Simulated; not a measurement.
# Bands of 1T-CdBr₂ monolayer along high-symmetry lines

1T-CdBr₂ monolayer; a = 3.995 Å in the plane. The bands below were calculated with the PBE functional (a plane-wave cutoff of 420 eV and 12 × 12 × 1 k-points). Zero is the top of the valence band.

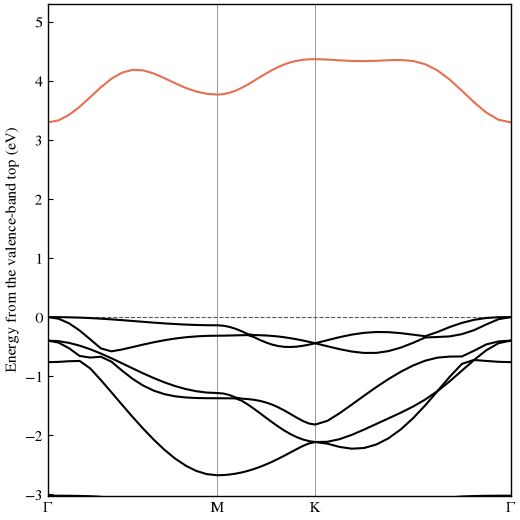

Both band edges lie at Γ on this path. The smallest gap on the path, 3.30 eV, is a vertical one to within 0.01 eV. The top valence bands (5 of them) reach down to −2.7 eV. PBE as a rule gives too small a gap, so the measured one is probably larger. The run leaves out spin–orbit coupling, which splits some of these bands by up to a few tenths of an eV.

| point | highest filled (eV) | lowest empty (eV) | difference (eV) |
| --- | --- | --- | --- |
| Γ | 0.00 | 3.30 | 3.30 |
| M | −0.14 | 3.77 | 3.90 |
| K | −0.44 | 4.36 | 4.81 |

Measured cost: 5.4 s on 2 threads of Intel Xeon 6975P-C (Granite Rapids), shared host (SCF, bands and DOS, PBE-D3(BJ), CdBr2, 3 atoms, k-mesh 12×12×1, cutoff 420 eV).
